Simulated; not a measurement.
# Calculations on CH7ClSSi2

## 1. Relaxation

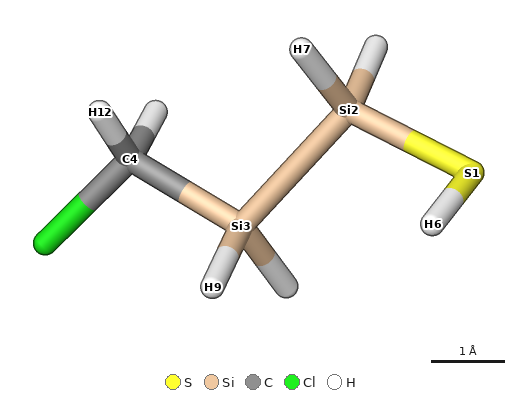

This is the input geometry for a relaxation of CH7ClSSi2. The picture is a stick view, seen at a tilt.

The run was meant to prepare an end point of a later path (torsion) calculation, from a guessed geometry; whether the relaxed structure still is that end point isn't judged here.

Computed with RKS r2SCAN-D4/def2-SVP.

The input:
```yaml
crystal:
  periodic: [false, false, false]
  atoms:
    - { symbol: S, position_ang: [-1.8858, 1.7841, 1.9114] }
    - { symbol: Si, position_ang: [-0.8139, 0.091, 1.3295] }
    - { symbol: Si, position_ang: [0.0458, 0.3163, -0.8016] }
    - { symbol: C, position_ang: [1.0859, -1.2218, -1.1392] }
    - { symbol: Cl, position_ang: [1.7584, -1.1322, -2.7655] }
    - { symbol: H, position_ang: [-0.9236, 2.7231, 1.8401] }
    - { symbol: H, position_ang: [0.3145, -0.0833, 2.3192] }
    - { symbol: H, position_ang: [-1.6607, -1.0778, 1.3847] }
    - { symbol: H, position_ang: [0.9753, 1.5261, -0.7762] }
    - { symbol: H, position_ang: [-1.0127, 0.5263, -1.7552] }
    - { symbol: H, position_ang: [0.3558, -2.1148, -1.1134] }
    - { symbol: H, position_ang: [1.8382, -1.3922, -0.4] }
basis:
  gaussian: { orbitals: def2-SVP }
hamiltonian:
  xc: r2scan
  dispersion: d4
relax:
  f_tol: 0.015
  max_steps: 40
output:
  orbitals: {}
```

Launched with:
```bash
dft run input.yaml --threads 2 --pin off --max-ram 3072MiB --backend cpu --events-out ev --progress --plain --runs-dir out
```

Q: Predict the outcome.

A: H8 moves most after the best rigid fit: 0.26 Å. Largest moves by element: H 0.26 Å, Cl 0.15 Å, S 0.13 Å, Si 0.12 Å, C 0.07 Å. Near-neighbour distances that change, for instance: S1–Si2 2.087 → 2.163 Å, C4–H11 1.154 → 1.101 Å, Si2–H8 1.444 → 1.493 Å, C4–Cl5 1.762 → 1.807 Å. Among the angles between lasting bonds that change: Si2–S1–H6 100.6° → 94.7°, S1–Si2–H8 110.2° → 104.6°, Si3–C4–H11 106.1° → 111.7°. Over 7 accepted moves (9 points after the start) the energy falls by 29.2 kJ/mol. The largest force component goes from 2.6 to 0.0081 eV/Å. The line search rejected the trial steps at points 4, 7 of the run, counted from 0.

Final geometry:

```xyz
12

S    -1.9072    1.9095    1.9040
Si   -0.8317    0.0905    1.4441
Si    0.0666    0.2801   -0.7201
C     1.1048   -1.2358   -1.2007
Cl    1.7859   -1.0170   -2.8604
H    -0.8505    2.7237    1.6792
H     0.2313   -0.2084    2.4564
H    -1.8638   -0.9853    1.5208
H     0.9375    1.4942   -0.7643
H    -1.0481    0.4417   -1.6992
H     0.5013   -2.1564   -1.2116
H     1.9512   -1.3922   -0.5145
```

The end point in the same view:

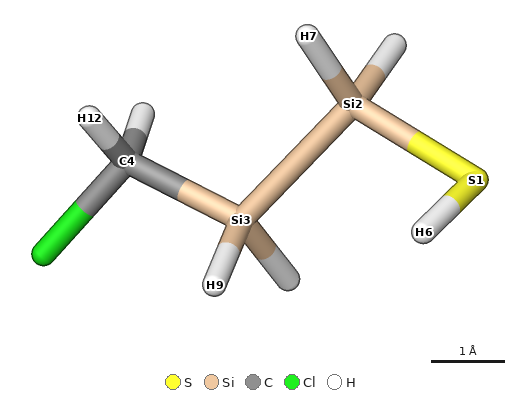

## 2. Relaxation

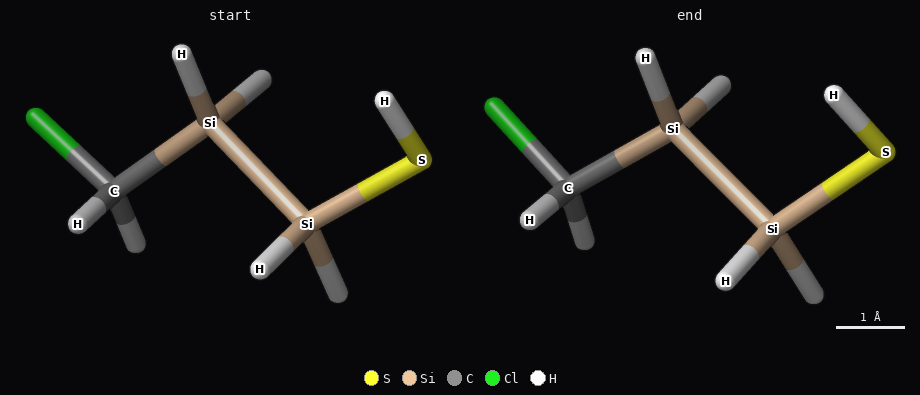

The structure of CH₇ClSSi₂ before (left) and after (right) a relaxation, at one scale.

Style: stick. Shown at a tilt.

The run was meant to prepare an end point of a later path (torsion) calculation, from a guessed geometry; whether the relaxed structure still is that end point isn't judged here.

Computed with RKS r2SCAN-D4/def2-SVP. Set-up: no spin polarisation; force threshold 0.015 eV/Å; at most 40 steps.

Describe what moved and what it gained.

Over 7 accepted moves (9 points after the start) the energy falls by 0.289 eV. Largest force component: 1.9 eV/Å at the start, 0.0073 eV/Å at the end. The line search rejected the trial steps at points 4, 8 of the run, counted from 0. The forces were under the threshold at step 6 (counted from 0), but the run went on from there. The atom that moves furthest after the best rigid fit is an H atom (0.25 Å). By element the largest moves are H 0.25 Å, Cl 0.16 Å, S 0.14 Å, Si 0.12 Å, C 0.10 Å. Some distances before and after: S–Si 2.087 → 2.162 Å, H–Si 1.440 → 1.495 Å, C–H 1.154 → 1.101 Å, C–Cl 1.762 → 1.808 Å. Among the angles between lasting bonds that change: Si–S–H 100.6° → 94.7°, Si–C–H 106.1° → 112.0°, Si–Si–C 106.9° → 112.3°.

## 3. Path

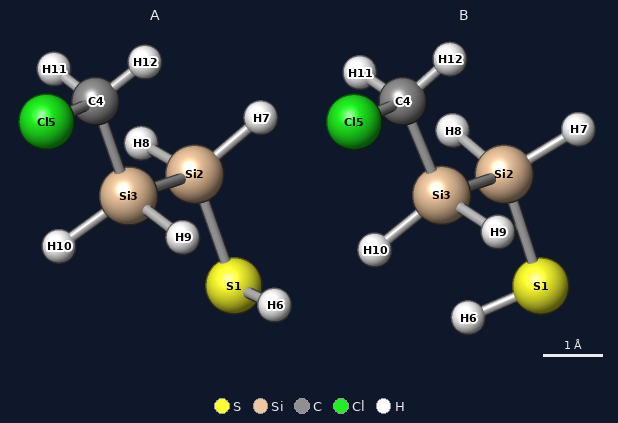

The two relaxed end points of a path for CH7ClSSi2. The picture is a ball-and-stick view, seen from a free direction.

Level of theory: RKS r2SCAN-D4/def2-SVP.

The input:
```yaml
crystal:
  periodic: [false, false, false]
  atoms:
    - { symbol: S, position_ang: [-1.907084, 1.908637, 1.904956] }
    - { symbol: Si, position_ang: [-0.830338, 0.0905, 1.444921] }
    - { symbol: Si, position_ang: [0.065598, 0.279784, -0.720314] }
    - { symbol: C, position_ang: [1.104771, -1.235359, -1.201143] }
    - { symbol: Cl, position_ang: [1.783962, -1.016782, -2.861649] }
    - { symbol: H, position_ang: [-0.851409, 2.723768, 1.678696] }
    - { symbol: H, position_ang: [0.233943, -0.206921, 2.456261] }
    - { symbol: H, position_ang: [-1.861348, -0.986219, 1.523181] }
    - { symbol: H, position_ang: [0.935323, 1.494721, -0.765969] }
    - { symbol: H, position_ang: [-1.050237, 0.43988, -1.698383] }
    - { symbol: H, position_ang: [0.502037, -2.156563, -1.210977] }
    - { symbol: H, position_ang: [1.951982, -1.390645, -0.51578] }
basis:
  gaussian: { orbitals: def2-SVP }
hamiltonian:
  xc: r2scan
  dispersion: d4
neb:
  order_check: false
  images: 5
  f_tol: 0.03
  max_iterations: 57
  initial_path: idpp
  final_atoms:
    - { symbol: S, position_ang: [-1.442052, 2.08869476, 2.11553394] }
    - { symbol: Si, position_ang: [-0.61907199, 0.17288901, 1.54242925] }
    - { symbol: Si, position_ang: [0.30613869, 0.37003799, -0.61016525] }
    - { symbol: C, position_ang: [0.98990002, -1.28070603, -1.2549973] }
    - { symbol: Cl, position_ang: [1.66206449, -1.06153611, -2.91860158] }
    - { symbol: H, position_ang: [-2.25870899, 2.18499476, 1.0411757] }
    - { symbol: H, position_ang: [0.42622155, -0.1075523, 2.57071289] }
    - { symbol: H, position_ang: [-1.63952009, -0.92210227, 1.60113252] }
    - { symbol: H, position_ang: [1.405543, 1.37854943, -0.58021407] }
    - { symbol: H, position_ang: [-0.76580386, 0.84069804, -1.53950892] }
    - { symbol: H, position_ang: [0.20951274, -2.0549181, -1.31392395] }
    - { symbol: H, position_ang: [1.80297642, -1.66424818, -0.61977324] }
```

Run as
```bash
dft run input.yaml --threads 2 --pin off --max-ram 3072MiB --backend cpu --events-out ev --progress --plain --runs-dir out
```

**What barrier does the band find between them, and by what path?**

The barrier is about 0.046 eV in both directions, with image 3 at the top; the ends have the same energy. The motion is a rotation about the S1–Si2 bond by about 110°. No bond forms or breaks between the ends. Among the angles between lasting bonds that change up to the highest image: S1–Si2–H8 104.6° → 109.8°, S1–Si2–H7 112.2° → 109.8°. The band converged in 7 iterations. The largest component of the band force went from 0.48 to 0.024 eV/Å. The climbing image converged on the top of the path. Its vibrational analysis gives one imaginary mode (186i cm⁻¹), as a transition state must have.

Energies of the converged images:

```csv
image,path (Å),E (eV)
0,0.00,0.000
1,0.41,0.006
2,0.81,0.028
3,1.22,0.046
4,1.62,0.028
5,2.03,0.006
6,2.44,0.000
```

The geometry at the top of the path:

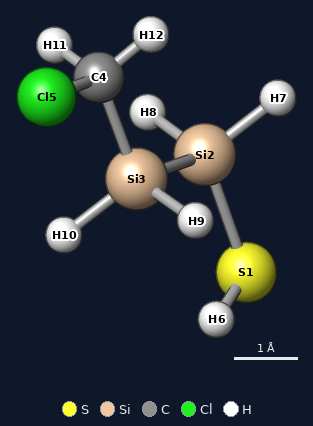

Wall times: r2SCAN-D4/def2-SVP relaxation (2 runs, 12 atoms), 62 to 63 s each; r2SCAN-D4/def2-SVP vibrational analysis, 3.5 min; r2SCAN-D4/def2-SVP path search (12 atoms), 3.8 min. They ran on 2 threads of Arm Neoverse V1. This isn't a like-for-like benchmark. The hosts were shared, and the program was a development build.
